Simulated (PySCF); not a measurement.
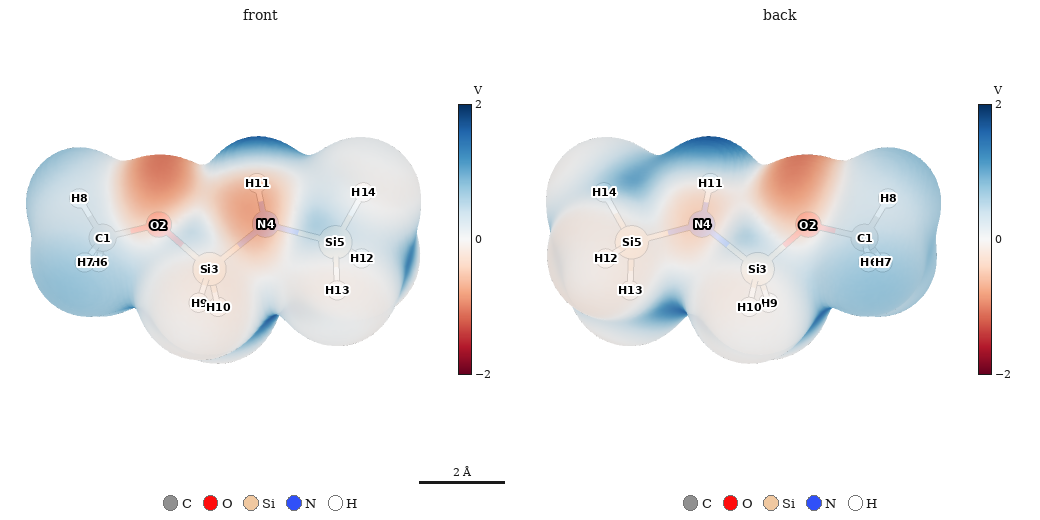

*CH9NOSi2 (SMILES CO[SiH2]N[SiH3]). The electrostatic potential painted on the density surface at 0.002 e/bohr³, seen from the front and from behind; red is negative and blue positive.*

Geometry: GFN2-xTB.

Theory: wB97X-D/def2-SVPD, SCF density, gas phase (PySCF).

Input file:

```
{"job": {"kind": "uv", "xc": "wB97X-D", "basis": "def2-SVPD", "nstates": 8, "ntriplets": 3}, "charge": 0, "multiplicity": 1}
C     -2.805881    -0.165812     0.105916
O     -1.444508    -0.326414    -0.127954
Si    -0.236226     0.355955     0.713520
N      1.135150    -0.248226    -0.127183
Si     2.791517    -0.060130     0.312151
H     -3.078515    -0.550283     1.092032
H     -3.091333     0.887888     0.056453
H     -3.350866    -0.719881    -0.659453
H     -0.288451     1.818814     0.636034
H     -0.265844    -0.059821     2.120709
H      0.930321    -0.917926    -0.850503
H      3.161877    -0.937458     1.429859
H      2.975027     1.332269     0.714820
H      3.567054    -0.409448    -0.878517
```

Run with:

```sh
OMP_NUM_THREADS=1 python probes_run.py task.json out
```

Q: Which sites attract a positive test charge, and which a negative one?

A: A positive charge is drawn to the negative regions and a negative charge to the positive ones. The most negative region (about −1.0 V, or −23 kcal/mol for a unit charge) lies over O2, the most positive (about +1.6 V, or +37 kcal/mol for a unit charge) over Si3 and H11. O2 is a likely acceptor of a hydrogen bond.

Q: How polar is the molecule by this calculation?

A: Its dipole moment is 1.10 D.

Run time: the TDDFT wB97X-D/def2-SVPD run behind this (14 atoms in its input) took 30 s (wall time) on one thread of Arm Neoverse V1, with a peak memory of 0.75 GiB. The host was shared, so the time is rough.
